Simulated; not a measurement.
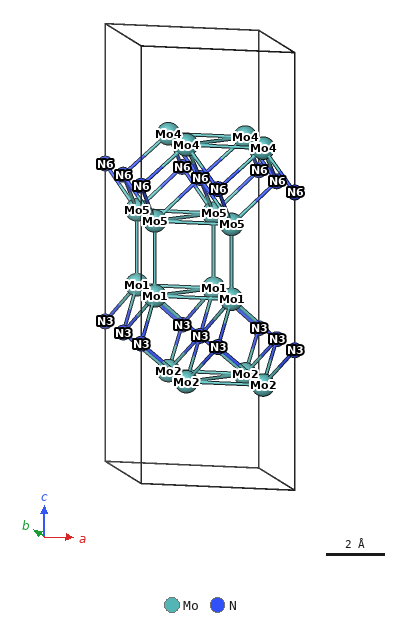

**Figure 1.** The structure (ball-and-stick view of the 2 × 2 repeat of the cell, with the vacuum cut short, seen slightly off an axis; atoms are numbered from 1 in the order of the input). An atom can appear more than once, as a periodic image.

## Single-point calculation of Mo₂N

- system: Mo₂N (slab, 6 atoms in the cell)
- method: DFT, PBE, dispersion d3bj, plane waves, PAW

The run did not end well. Figures and captions count atoms from 1; the log counts them from 0 in places.

The input
```yaml
crystal:
  lattice:
    - [2.7716423257, 0.0, 0.0]
    - [-1.3858211628, 2.4003126643, 0.0]
    - [0.0, 0.0, 43.8846779393]
  atoms:
    - { symbol: Mo, position: [0.3333333333, 0.6666666667, 0.4702422548] }
    - { symbol: Mo, position: [0.6666666667, 0.3333333333, 0.4059036435] }
    - { symbol: "N", position: [0.0, 0.0, 0.4372711495] }
    - { symbol: Mo, position: [0.6666666667, 0.3333333333, 0.5940963562] }
    - { symbol: Mo, position: [0.3333333333, 0.6666666667, 0.5297577458] }
    - { symbol: "N", position: [0.0, 0.0, 0.5627288503] }
  periodic: [true, true, false]
  symmetry: { detect: false }
basis:
  ecutwfc: 420
kpoints:
  mp_grid: { grid: [22, 22, 1] }
hamiltonian:
  xc: pbe
  dispersion: d3bj
scf:
  occupations: { method: gaussian, width: 0.1 }
  mixing: { algorithm: broyden, beta: 0.7, ndim: 16 }
output:
  forces: true
  eigenvalues: true
  stress: true
```

Launch command:
```bash
dft run input.yaml --threads 2 --pin off --max-ram 5120MiB --backend cpu --events-out ev --progress --plain --runs-dir out
```

Output
```
Engine: dft, x86_64-unknown-linux-gnu
Pseudopotentials: kind: paw
Pseudopotential: Mo, paw, valence charge 14, recommended cutoff 420 eV (normal), Mo.paw
Pseudopotential: N, paw, valence charge 5, recommended cutoff 420 eV (normal), N.paw
Functional definition: PBE
  parameter kappa = 0.804
  parameter beta = 0.06672455060314922
  exchange = pbe_x(kappa = kappa, mu = beta*pi^2/3)
  correlation = pbe_c(beta = beta)
Crystal: 6 atoms, lattice volume = 291.956 Å³
Basis set: ecut = 420 eV, 5763 PW (Γ), exchange–correlation on 40×40×600 points (8 copies of the dense FFT grid, shifted against one another)
Bands: 40, of which v1, the nominal top of the filled ones, is band 33 counted from 1 (32 counted from 0)
Symmetry: 1 space group operations
k-points: 244 of 484 (time reversal used)
Non-local potential: Mo, projectors of the file, l = 0: 3, l = 1: 2, l = 2: 2, l = 3: 1
Non-local potential: N, projectors of the file, l = 0: 2, l = 1: 2, l = 2: 1
PAW form: soft (Blöchl's): semilocal exchange-correlation on the pseudo side does not see the compensation charge
PAW one-centre angular grid: Mo, 590 points (default); XC on 64 Gauss nodes
PAW one-centre angular grid: N, 110 points (default); XC on 64 Gauss nodes
Initial density: superposition of atomic densities (neutral atoms: chi_scale 0, normalization atom), corrected by the library's trained network
Initial wavefunctions: pseudopotential atomic-orbital guess
Functional: x = pbe(κ = 0.804, μ = 0.2195149727645171), c = pbe(β = 0.06672455060314922)
SCF iter   1: F=—  HF=-20591.885100 eV  |F-HF|=—  |Δ(HF+E_count)|=         —  Δρ=6.73e-3  dr2=3.74e-1  ethr=1.77e-3  ⟨swp⟩=11.2  Hψ=66337  notcnv=0
preconditioner: auto → LDOS  [metal: Δε(μ)=0.027 eV  Ē_g=6.605 eV  σ=0.100 eV  W_gap=0.15  n_scr=28 (ndim 16)  ℏωp=12.7 eV  f_vac=0.710  D(μ)=4.04/eV (n_scr^D=22)  β=0.7 kept]
SCF iter   2: F=—  HF=-20591.873242 eV  |F-HF|=—  |Δ(HF+E_count)|=   1.19e-2  Δρ=1.91e-3  dr2=2.65e-2  ethr=5.66e-4  ⟨swp⟩=2.5  Hψ=16719  notcnv=0  defer=207  κ⁻¹=1.0e0(r=1)
SCF iter   3: F=—  HF=-20591.874655 eV  |F-HF|=—  |Δ(HF+E_count)|=   1.41e-3  Δρ=3.86e-4  dr2=1.57e-3  ethr=4.01e-5  ⟨swp⟩=3.7  Hψ=22098  notcnv=0  defer=207  κ⁻¹=4.2e-2(r=2)
SCF iter   4: F=—  HF=-20591.874702 eV  |F-HF|=—  |Δ(HF+E_count)|=   4.71e-5  Δρ=1.14e-4  dr2=1.01e-4  ethr=2.38e-6  ⟨swp⟩=3.6  Hψ=18628  notcnv=0  defer=207  κ⁻¹=1.5e-3(r=3)
SCF iter   5: F=—  HF=-20591.874729 eV  |F-HF|=—  |Δ(HF+E_count)|=   2.62e-5  Δρ=4.88e-5  dr2=1.11e-5  ethr=1.53e-7  ⟨swp⟩=3.5  Hψ=19865  notcnv=0  defer=207  κ⁻¹=6.0e-5(r=4)
SCF iter   6: F=—  HF=-20591.874695 eV  |F-HF|=—  |Δ(HF+E_count)|=   3.36e-5  Δρ=1.72e-5  dr2=1.63e-6  ethr=1.68e-8  ⟨swp⟩=3.8  Hψ=21087  notcnv=0  defer=200  κ⁻¹=1.3e-5(r=5)
SCF iter   7: F=—  HF=-20591.874695 eV  |F-HF|=—  |Δ(HF+E_count)|=   3.93e-7  Δρ=7.51e-6  dr2=2.50e-7  ethr=2.47e-9  ⟨swp⟩=3.7  Hψ=20476  notcnv=0  defer=193  κ⁻¹=1.7e-6(r=6)
```

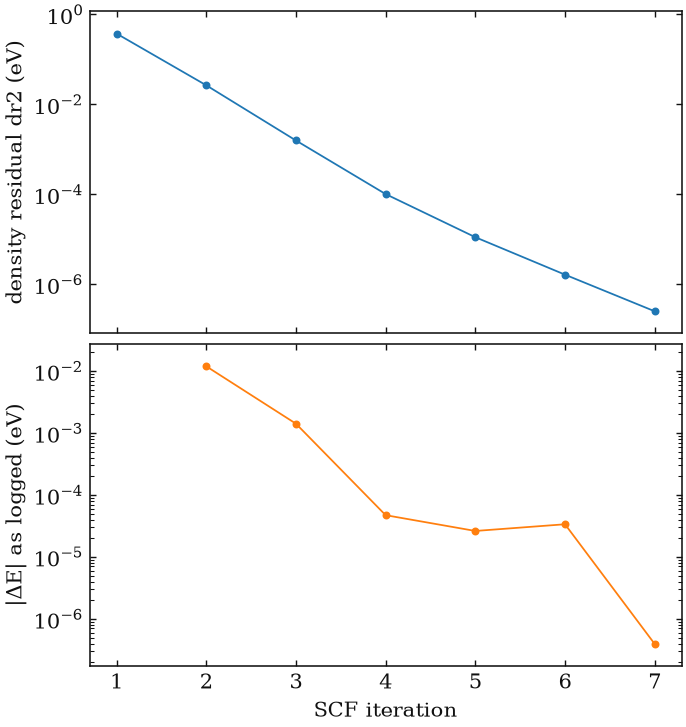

**Figure 2.** Convergence of the self-consistent field: density residual dr2 and size of the energy change against the SCF iteration. The run ended after 7 iterations.

Outcome

| quantity | value |
| --- | --- |
| outcome | stopped at the time limit |
| hardware | 2 threads of AMD EPYC (Zen 3), 32 GiB of memory available, shared host |
| wall time | 2.1 min (CPU time 4.3 min) |
| peak memory | 1.9 GiB |

Diagnosis

Settings chosen away from the usual ones: crystal.symmetry set to {"detect": false}; scf.mixing.algorithm set to broyden; scf.mixing.beta set to 0.7; scf.mixing.ndim set to 16; kpoints.mp_grid.grid set to [22, 22, 1] (from [18, 18, 1]). The run was cut off by its time limit, so the output is incomplete.
